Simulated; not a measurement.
**Run report: CH₄BF, molecular dynamics (part 1 of 4)**

System: CH₄BF.
Method: RKS B3LYP-D4/def2-SVP.

It belongs to a series of runs on one base structure; here: dynamics from the start.

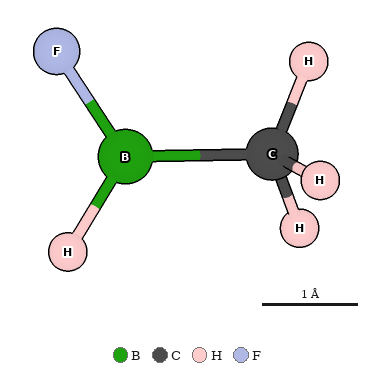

The starting structure (ball-and-stick view, seen at a tilt). Bond lengths as drawn: B–C 1.56 Å, B–F 1.33 Å, B–H 1.21 Å and C–H 1.10 to 1.11 Å.

**The input**
```yaml
crystal:
  periodic: [false, false, false]
  atoms:
    - { symbol: B, position_ang: [-0.000379, 0.009121, 0.024327] }
    - { symbol: C, position_ang: [0.021454, -0.018029, 1.584578] }
    - { symbol: H, position_ang: [-0.867106, -0.549814, 1.969803] }
    - { symbol: H, position_ang: [0.930347, -0.466122, 2.014098] }
    - { symbol: H, position_ang: [-0.075239, 1.018587, 1.960087] }
    - { symbol: F, position_ang: [1.051465, -0.400467, -0.67694] }
    - { symbol: H, position_ang: [-0.947943, 0.406724, -0.619454] }
basis:
  gaussian: { orbitals: def2-SVP }
hamiltonian:
  xc: b3lyp
  dispersion: d4
md:
  timestep: 0.5
  n_steps: 100
  ensemble: nve
  temperature: 200.0
  initial_velocities: maxwell_boltzmann
  seed: 167973
```

Hardware: 1 thread of Arm Neoverse V2, 24 GiB of memory available, shared host.

Launch command:
```bash
dft run input.yaml --threads 1 --pin off --max-ram 2048MiB --backend cpu --events-out ev --progress --plain --runs-dir out
```

**The program's output**
```
Engine: dft, aarch64-unknown-linux-gnu
Functional definition: B3LYP
  parameter a0 = 0.2
  parameter ax = 0.72
  parameter ac = 0.81
  exchange = (1 - a0 - ax)*slater_x + ax*b88_x + a0*exact_x
  correlation = (1 - ac)*vwn_rpa_c + ac*lyp_c
686 factors; integrals over basis functions are off by at most 3.8e-4 eV
mean field evaluation 1: about -4488.9137 eV, gradient 4.6e1 eV
mean field evaluation 2: about -4487.3120 eV, gradient 5.3e1 eV
mean field evaluation 4: about -4493.7176 eV, gradient 2.6e0 eV
mean field evaluation 8: about -4493.7271 eV, gradient 5.2e-2 eV
mean field -4493.72709038 eV, -165.1414246139 hartree, gradient 3.0e-5 eV, S^2 0.000000; 0 other end points of the search recorded, 0 dependent functions left out
the calculation of the forces begins
reference -4493.72728381 eV, -165.1414317221 hartree; 12, 12 occupied and 50, 50 virtual orbitals, 686 factors
md step     0: t =     0.00 fs  T =   200.0 K  F+E_penalty+E_count = -4493.83732514 eV  E_kin = 0.129260 eV  conserved = -4493.70806514 eV  (22 SCF iters)
these checks for a lower state are left out or cut short: starts, cluster_reference, orbital_swaps, neighbouring_geometries, increment
686 factors; integrals over basis functions are off by at most 3.9e-4 eV
mean field evaluation 16: about -4493.7251 eV, gradient 1.0e-3 eV
mean field -4493.72259151 eV, -165.1412592835 hartree, gradient 3.1e-5 eV, S^2 0.000000; 0 other end points of the search recorded, 0 dependent functions left out
the calculation of the forces begins
reference -4493.72278522 eV, -165.1412664022 hartree; 12, 12 occupied and 50, 50 virtual orbitals, 686 factors
md step     1: t =     0.50 fs  T =   193.2 K  F+E_penalty+E_count = -4493.83283403 eV  E_kin = 0.124854 eV  conserved = -4493.70798008 eV  (24 SCF iters)
[... from here on the SCF iterations and repeated set-up lines of each step are left out, up to the last step ...]
md step     2: t =     1.00 fs  T =   175.4 K  F+E_penalty+E_count = -4493.82115962 eV  E_kin = 0.113359 eV  conserved = -4493.70780047 eV  (24 SCF iters)
md step     3: t =     1.50 fs  T =   150.8 K  F+E_penalty+E_count = -4493.80507535 eV  E_kin = 0.097494 eV  conserved = -4493.70758104 eV  (24 SCF iters)
md step     4: t =     2.00 fs  T =   124.8 K  F+E_penalty+E_count = -4493.78801771 eV  E_kin = 0.080642 eV  conserved = -4493.70737581 eV  (24 SCF iters)
md step     5: t =     2.50 fs  T =   102.1 K  F+E_penalty+E_count = -4493.77322605 eV  E_kin = 0.065999 eV  conserved = -4493.70722749 eV  (22 SCF iters)
md step     6: t =     3.00 fs  T =    86.5 K  F+E_penalty+E_count = -4493.76304930 eV  E_kin = 0.055886 eV  conserved = -4493.70716342 eV  (22 SCF iters)
md step     7: t =     3.50 fs  T =    79.4 K  F+E_penalty+E_count = -4493.75850219 eV  E_kin = 0.051309 eV  conserved = -4493.70719326 eV  (21 SCF iters)
md step     8: t =     4.00 fs  T =    80.1 K  F+E_penalty+E_count = -4493.75910722 eV  E_kin = 0.051798 eV  conserved = -4493.70730926 eV  (21 SCF iters)
md step     9: t =     4.50 fs  T =    85.9 K  F+E_penalty+E_count = -4493.76303372 eV  E_kin = 0.055549 eV  conserved = -4493.70748425 eV  (21 SCF iters)
md step    10: t =     5.00 fs  T =    92.6 K  F+E_penalty+E_count = -4493.76754450 eV  E_kin = 0.059871 eV  conserved = -4493.70767359 eV  (25 SCF iters)
md step    11: t =     5.50 fs  T =    95.8 K  F+E_penalty+E_count = -4493.76972059 eV  E_kin = 0.061900 eV  conserved = -4493.70782018 eV  (25 SCF iters)
md step    12: t =     6.00 fs  T =    92.1 K  F+E_penalty+E_count = -4493.76736518 eV  E_kin = 0.059497 eV  conserved = -4493.70786800 eV  (25 SCF iters)
md step    13: t =     6.50 fs  T =    80.6 K  F+E_penalty+E_count = -4493.75986357 eV  E_kin = 0.052080 eV  conserved = -4493.70778398 eV  (25 SCF iters)
md step    14: t =     7.00 fs  T =    63.6 K  F+E_penalty+E_count = -4493.74865959 eV  E_kin = 0.041078 eV  conserved = -4493.70758117 eV  (25 SCF iters)
md step    15: t =     7.50 fs  T =    45.9 K  F+E_penalty+E_count = -4493.73700929 eV  E_kin = 0.029682 eV  conserved = -4493.70732750 eV  (21 SCF iters)
md step    16: t =     8.00 fs  T =    33.7 K  F+E_penalty+E_count = -4493.72890494 eV  E_kin = 0.021780 eV  conserved = -4493.70712496 eV  (22 SCF iters)
md step    17: t =     8.50 fs  T =    31.6 K  F+E_penalty+E_count = -4493.72750694 eV  E_kin = 0.020446 eV  conserved = -4493.70706134 eV  (21 SCF iters)
md step    18: t =     9.00 fs  T =    41.2 K  F+E_penalty+E_count = -4493.73380953 eV  E_kin = 0.026647 eV  conserved = -4493.70716279 eV  (21 SCF iters)
md step    19: t =     9.50 fs  T =    60.1 K  F+E_penalty+E_count = -4493.74624016 eV  E_kin = 0.038858 eV  conserved = -4493.70738166 eV  (24 SCF iters)
md step    20: t =    10.00 fs  T =    83.2 K  F+E_penalty+E_count = -4493.76137486 eV  E_kin = 0.053748 eV  conserved = -4493.70762711 eV  (25 SCF iters)
md step    21: t =    10.50 fs  T =   104.5 K  F+E_penalty+E_count = -4493.77532320 eV  E_kin = 0.067510 eV  conserved = -4493.70781327 eV  (25 SCF iters)
md step    22: t =    11.00 fs  T =   119.4 K  F+E_penalty+E_count = -4493.78506583 eV  E_kin = 0.077173 eV  conserved = -4493.70789280 eV  (25 SCF iters)
md step    23: t =    11.50 fs  T =   125.9 K  F+E_penalty+E_count = -4493.78922647 eV  E_kin = 0.081364 eV  conserved = -4493.70786223 eV  (24 SCF iters)
md step    24: t =    12.00 fs  T =   124.4 K  F+E_penalty+E_count = -4493.78816310 eV  E_kin = 0.080413 eV  conserved = -4493.70775006 eV  (25 SCF iters)
md step    25: t =    12.50 fs  T =   117.5 K  F+E_penalty+E_count = -4493.78355054 eV  E_kin = 0.075952 eV  conserved = -4493.70759866 eV  (25 SCF iters)
md step    26: t =    13.00 fs  T =   108.7 K  F+E_penalty+E_count = -4493.77772134 eV  E_kin = 0.070271 eV  conserved = -4493.70745083 eV  (24 SCF iters)
md step    27: t =    13.50 fs  T =   101.6 K  F+E_penalty+E_count = -4493.77298172 eV  E_kin = 0.065640 eV  conserved = -4493.70734191 eV  (24 SCF iters)
md step    28: t =    14.00 fs  T =    98.6 K  F+E_penalty+E_count = -4493.77103837 eV  E_kin = 0.063743 eV  conserved = -4493.70729574 eV  (24 SCF iters)
md step    29: t =    14.50 fs  T =   101.0 K  F+E_penalty+E_count = -4493.77261036 eV  E_kin = 0.065288 eV  conserved = -4493.70732230 eV  (21 SCF iters)
md step    30: t =    15.00 fs  T =   108.1 K  F+E_penalty+E_count = -4493.77727006 eV  E_kin = 0.069854 eV  conserved = -4493.70741582 eV  (25 SCF iters)
md step    31: t =    15.50 fs  T =   117.6 K  F+E_penalty+E_count = -4493.78354440 eV  E_kin = 0.075991 eV  conserved = -4493.70755345 eV  (25 SCF iters)
md step    32: t =    16.00 fs  T =   126.3 K  F+E_penalty+E_count = -4493.78929197 eV  E_kin = 0.081596 eV  conserved = -4493.70769614 eV  (24 SCF iters)
md step    33: t =    16.50 fs  T =   130.8 K  F+E_penalty+E_count = -4493.79232894 eV  E_kin = 0.084534 eV  conserved = -4493.70779526 eV  (24 SCF iters)
md step    34: t =    17.00 fs  T =   129.0 K  F+E_penalty+E_count = -4493.79118987 eV  E_kin = 0.083383 eV  conserved = -4493.70780686 eV  (24 SCF iters)
md step    35: t =    17.50 fs  T =   120.8 K  F+E_penalty+E_count = -4493.78579286 eV  E_kin = 0.078080 eV  conserved = -4493.70771245 eV  (24 SCF iters)
md step    36: t =    18.00 fs  T =   108.5 K  F+E_penalty+E_count = -4493.77769264 eV  E_kin = 0.070156 eV  conserved = -4493.70753711 eV  (24 SCF iters)
md step    37: t =    18.50 fs  T =    96.4 K  F+E_penalty+E_count = -4493.76966293 eV  E_kin = 0.062313 eV  conserved = -4493.70734950 eV  (24 SCF iters)
md step    38: t =    19.00 fs  T =    88.8 K  F+E_penalty+E_count = -4493.76463023 eV  E_kin = 0.057396 eV  conserved = -4493.70723402 eV  (22 SCF iters)
md step    39: t =    19.50 fs  T =    88.4 K  F+E_penalty+E_count = -4493.76439042 eV  E_kin = 0.057145 eV  conserved = -4493.70724538 eV  (24 SCF iters)
md step    40: t =    20.00 fs  T =    95.0 K  F+E_penalty+E_count = -4493.76878249 eV  E_kin = 0.061406 eV  conserved = -4493.70737609 eV  (21 SCF iters)
md step    41: t =    20.50 fs  T =   105.6 K  F+E_penalty+E_count = -4493.77579646 eV  E_kin = 0.068234 eV  conserved = -4493.70756201 eV  (24 SCF iters)
md step    42: t =    21.00 fs  T =   115.8 K  F+E_penalty+E_count = -4493.78253576 eV  E_kin = 0.074815 eV  conserved = -4493.70772116 eV  (23 SCF iters)
md step    43: t =    21.50 fs  T =   121.7 K  F+E_penalty+E_count = -4493.78646586 eV  E_kin = 0.078670 eV  conserved = -4493.70779613 eV  (24 SCF iters)
md step    44: t =    22.00 fs  T =   121.5 K  F+E_penalty+E_count = -4493.78631630 eV  E_kin = 0.078543 eV  conserved = -4493.70777368 eV  (24 SCF iters)
md step    45: t =    22.50 fs  T =   115.5 K  F+E_penalty+E_count = -4493.78232372 eV  E_kin = 0.074646 eV  conserved = -4493.70767796 eV  (24 SCF iters)
md step    46: t =    23.00 fs  T =   105.7 K  F+E_penalty+E_count = -4493.77589566 eV  E_kin = 0.068346 eV  conserved = -4493.70754989 eV  (24 SCF iters)
md step    47: t =    23.50 fs  T =    95.2 K  F+E_penalty+E_count = -4493.76898857 eV  E_kin = 0.061559 eV  conserved = -4493.70742912 eV  (24 SCF iters)
md step    48: t =    24.00 fs  T =    86.9 K  F+E_penalty+E_count = -4493.76348429 eV  E_kin = 0.056141 eV  conserved = -4493.70734377 eV  (22 SCF iters)
md step    49: t =    24.50 fs  T =    82.7 K  F+E_penalty+E_count = -4493.76072916 eV  E_kin = 0.053420 eV  conserved = -4493.70730893 eV  (22 SCF iters)
md step    50: t =    25.00 fs  T =    83.5 K  F+E_penalty+E_count = -4493.76127438 eV  E_kin = 0.053945 eV  conserved = -4493.70732928 eV  (22 SCF iters)
md step    51: t =    25.50 fs  T =    88.8 K  F+E_penalty+E_count = -4493.76479138 eV  E_kin = 0.057390 eV  conserved = -4493.70740101 eV  (22 SCF iters)
md step    52: t =    26.00 fs  T =    96.9 K  F+E_penalty+E_count = -4493.77013442 eV  E_kin = 0.062623 eV  conserved = -4493.70751190 eV  (24 SCF iters)
md step    53: t =    26.50 fs  T =   105.1 K  F+E_penalty+E_count = -4493.77555006 eV  E_kin = 0.067911 eV  conserved = -4493.70763945 eV  (23 SCF iters)
md step    54: t =    27.00 fs  T =   110.3 K  F+E_penalty+E_count = -4493.77905363 eV  E_kin = 0.071303 eV  conserved = -4493.70775025 eV  (23 SCF iters)
md step    55: t =    27.50 fs  T =   110.1 K  F+E_penalty+E_count = -4493.77896935 eV  E_kin = 0.071165 eV  conserved = -4493.70780451 eV  (24 SCF iters)
md step    56: t =    28.00 fs  T =   103.3 K  F+E_penalty+E_count = -4493.77455112 eV  E_kin = 0.066783 eV  conserved = -4493.70776842 eV  (23 SCF iters)
md step    57: t =    28.50 fs  T =    91.1 K  F+E_penalty+E_count = -4493.76648406 eV  E_kin = 0.058851 eV  conserved = -4493.70763336 eV  (24 SCF iters)
md step    58: t =    29.00 fs  T =    76.7 K  F+E_penalty+E_count = -4493.75698169 eV  E_kin = 0.049550 eV  conserved = -4493.70743121 eV  (24 SCF iters)
md step    59: t =    29.50 fs  T =    65.0 K  F+E_penalty+E_count = -4493.74925626 eV  E_kin = 0.042023 eV  conserved = -4493.70723340 eV  (20 SCF iters)
md step    60: t =    30.00 fs  T =    60.8 K  F+E_penalty+E_count = -4493.74640463 eV  E_kin = 0.039281 eV  conserved = -4493.70712361 eV  (24 SCF iters)
md step    61: t =    30.50 fs  T =    66.5 K  F+E_penalty+E_count = -4493.75013208 eV  E_kin = 0.042977 eV  conserved = -4493.70715485 eV  (21 SCF iters)
md step    62: t =    31.00 fs  T =    81.4 K  F+E_penalty+E_count = -4493.75994932 eV  E_kin = 0.052630 eV  conserved = -4493.70731971 eV  (21 SCF iters)
md step    63: t =    31.50 fs  T =   101.7 K  F+E_penalty+E_count = -4493.77328687 eV  E_kin = 0.065733 eV  conserved = -4493.70755404 eV  (20 SCF iters)
md step    64: t =    32.00 fs  T =   121.8 K  F+E_penalty+E_count = -4493.78647014 eV  E_kin = 0.078699 eV  conserved = -4493.70777135 eV  (24 SCF iters)
md step    65: t =    32.50 fs  T =   136.4 K  F+E_penalty+E_count = -4493.79604964 eV  E_kin = 0.088147 eV  conserved = -4493.70790219 eV  (24 SCF iters)
md step    66: t =    33.00 fs  T =   142.3 K  F+E_penalty+E_count = -4493.79989242 eV  E_kin = 0.091976 eV  conserved = -4493.70791645 eV  (24 SCF iters)
md step    67: t =    33.50 fs  T =   139.0 K  F+E_penalty+E_count = -4493.79768004 eV  E_kin = 0.089856 eV  conserved = -4493.70782418 eV  (24 SCF iters)
md step    68: t =    34.00 fs  T =   128.6 K  F+E_penalty+E_count = -4493.79078092 eV  E_kin = 0.083118 eV  conserved = -4493.70766311 eV  (24 SCF iters)
md step    69: t =    34.50 fs  T =   114.8 K  F+E_penalty+E_count = -4493.78167561 eV  E_kin = 0.074193 eV  conserved = -4493.70748294 eV  (24 SCF iters)
md step    70: t =    35.00 fs  T =   101.9 K  F+E_penalty+E_count = -4493.77317700 eV  E_kin = 0.065845 eV  conserved = -4493.70733192 eV  (24 SCF iters)
md step    71: t =    35.50 fs  T =    93.5 K  F+E_penalty+E_count = -4493.76766230 eV  E_kin = 0.060415 eV  conserved = -4493.70724695 eV  (21 SCF iters)
md step    72: t =    36.00 fs  T =    91.6 K  F+E_penalty+E_count = -4493.76647864 eV  E_kin = 0.059231 eV  conserved = -4493.70724772 eV  (21 SCF iters)
md step    73: t =    36.50 fs  T =    96.4 K  F+E_penalty+E_count = -4493.76962458 eV  E_kin = 0.062291 eV  conserved = -4493.70733377 eV  (21 SCF iters)
md step    74: t =    37.00 fs  T =   105.6 K  F+E_penalty+E_count = -4493.77575566 eV  E_kin = 0.068271 eV  conserved = -4493.70748476 eV  (24 SCF iters)
md step    75: t =    37.50 fs  T =   115.8 K  F+E_penalty+E_count = -4493.78251267 eV  E_kin = 0.074850 eV  conserved = -4493.70766297 eV  (24 SCF iters)
md step    76: t =    38.00 fs  T =   122.7 K  F+E_penalty+E_count = -4493.78712843 eV  E_kin = 0.079310 eV  conserved = -4493.70781872 eV  (23 SCF iters)
md step    77: t =    38.50 fs  T =   122.7 K  F+E_penalty+E_count = -4493.78721881 eV  E_kin = 0.079319 eV  conserved = -4493.70790019 eV  (24 SCF iters)
md step    78: t =    39.00 fs  T =   114.1 K  F+E_penalty+E_count = -4493.78159213 eV  E_kin = 0.073723 eV  conserved = -4493.70786914 eV  (24 SCF iters)
md step    79: t =    39.50 fs  T =    97.6 K  F+E_penalty+E_count = -4493.77082554 eV  E_kin = 0.063105 eV  conserved = -4493.70772007 eV  (24 SCF iters)
md step    80: t =    40.00 fs  T =    77.1 K  F+E_penalty+E_count = -4493.75732076 eV  E_kin = 0.049828 eV  conserved = -4493.70749259 eV  (24 SCF iters)
md step    81: t =    40.50 fs  T =    57.9 K  F+E_penalty+E_count = -4493.74466477 eV  E_kin = 0.037400 eV  conserved = -4493.70726462 eV  (24 SCF iters)
md step    82: t =    41.00 fs  T =    45.3 K  F+E_penalty+E_count = -4493.73642236 eV  E_kin = 0.029302 eV  conserved = -4493.70712045 eV  (21 SCF iters)
md step    83: t =    41.50 fs  T =    42.9 K  F+E_penalty+E_count = -4493.73484592 eV  E_kin = 0.027736 eV  conserved = -4493.70710988 eV  (20 SCF iters)
md step    84: t =    42.00 fs  T =    50.9 K  F+E_penalty+E_count = -4493.74011450 eV  E_kin = 0.032890 eV  conserved = -4493.70722446 eV  (21 SCF iters)
md step    85: t =    42.50 fs  T =    66.6 K  F+E_penalty+E_count = -4493.75044879 eV  E_kin = 0.043040 eV  conserved = -4493.70740846 eV  (21 SCF iters)
md step    86: t =    43.00 fs  T =    85.7 K  F+E_penalty+E_count = -4493.76295083 eV  E_kin = 0.055359 eV  conserved = -4493.70759231 eV  (24 SCF iters)
md step    87: t =    43.50 fs  T =   103.6 K  F+E_penalty+E_count = -4493.77467730 eV  E_kin = 0.066954 eV  conserved = -4493.70772332 eV  (24 SCF iters)
md step    88: t =    44.00 fs  T =   117.1 K  F+E_penalty+E_count = -4493.78347647 eV  E_kin = 0.075698 eV  conserved = -4493.70777877 eV  (24 SCF iters)
md step    89: t =    44.50 fs  T =   124.7 K  F+E_penalty+E_count = -4493.78837706 eV  E_kin = 0.080616 eV  conserved = -4493.70776144 eV  (24 SCF iters)
md step    90: t =    45.00 fs  T =   126.7 K  F+E_penalty+E_count = -4493.78957297 eV  E_kin = 0.081884 eV  conserved = -4493.70768927 eV  (24 SCF iters)
md step    91: t =    45.50 fs  T =   124.7 K  F+E_penalty+E_count = -4493.78815225 eV  E_kin = 0.080565 eV  conserved = -4493.70758687 eV  (24 SCF iters)
md step    92: t =    46.00 fs  T =   121.0 K  F+E_penalty+E_count = -4493.78570433 eV  E_kin = 0.078223 eV  conserved = -4493.70748088 eV  (24 SCF iters)
md step    93: t =    46.50 fs  T =   118.3 K  F+E_penalty+E_count = -4493.78388585 eV  E_kin = 0.076488 eV  conserved = -4493.70739768 eV  (24 SCF iters)
md step    94: t =    47.00 fs  T =   118.6 K  F+E_penalty+E_count = -4493.78399337 eV  E_kin = 0.076633 eV  conserved = -4493.70736028 eV  (25 SCF iters)
md step    95: t =    47.50 fs  T =   122.6 K  F+E_penalty+E_count = -4493.78659736 eV  E_kin = 0.079214 eV  conserved = -4493.70738361 eV  (25 SCF iters)
md step    96: t =    48.00 fs  T =   129.7 K  F+E_penalty+E_count = -4493.79131518 eV  E_kin = 0.083847 eV  conserved = -4493.70746832 eV  (25 SCF iters)
md step    97: t =    48.50 fs  T =   138.0 K  F+E_penalty+E_count = -4493.79681650 eV  E_kin = 0.089221 eV  conserved = -4493.70759592 eV  (24 SCF iters)
md step    98: t =    49.00 fs  T =   144.5 K  F+E_penalty+E_count = -4493.80112888 eV  E_kin = 0.093400 eV  conserved = -4493.70772904 eV  (25 SCF iters)
md step    99: t =    49.50 fs  T =   146.1 K  F+E_penalty+E_count = -4493.80222859 eV  E_kin = 0.094408 eV  conserved = -4493.70782027 eV  (25 SCF iters)
these checks for a lower state are left out or cut short: starts, cluster_reference, orbital_swaps, neighbouring_geometries, increment
686 factors; integrals over basis functions are off by at most 4.0e-4 eV
mean field -4493.68907534 eV, -165.1400275869 hartree, gradient 3.0e-5 eV, S^2 0.000000; 0 other end points of the search recorded, 0 dependent functions left out
the calculation of the forces begins
reference -4493.68926866 eV, -165.1400346911 hartree; 12, 12 occupied and 50, 50 virtual orbitals, 686 factors
686 factors; integrals over basis functions are off by at most 4.0e-4 eV
mean field evaluation 608: about -4488.9431 eV, gradient 4.6e1 eV
mean field -4493.68907534 eV, -165.1400275869 hartree, gradient 3.0e-5 eV, S^2 0.000000; 1 other end points of the search recorded, 0 dependent functions left out
the calculation of the forces begins
reference -4493.68926866 eV, -165.1400346911 hartree; 12, 12 occupied and 50, 50 virtual orbitals, 686 factors
md step   100: t =    50.00 fs  T =   140.7 K  F+E_penalty+E_count = -4493.79877067 eV  E_kin = 0.090941 eV  conserved = -4493.70782971 eV  (24 SCF iters)
```

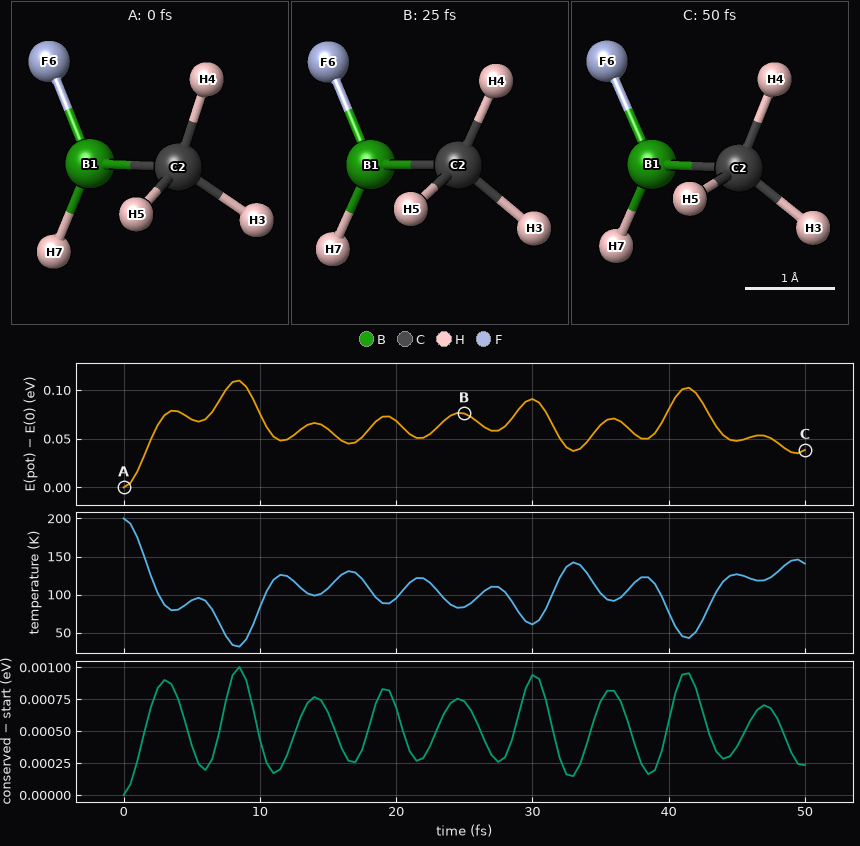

Frames of the molecular dynamics (ball-and-stick, seen at a tilt) above the curves, on which the letters mark them. The trajectory kept here has 101 frames over 50 fs. The temperature starts at 200 K, ranges from 32 to 200 K and averages 104 K over the second half. The potential energy ends 0.039 eV above its first value. The conserved quantity stays within 0.001 eV. After an unweighted best fit of the last frame on the first, the root-mean-square displacement is 0.10 Å.

The B3LYP-D4/def2-SVP dynamics run behind this (7 atoms in its input) took 1.7 min of wall time on one thread of Arm Neoverse V2. The machine was shared, and the program was a development build.
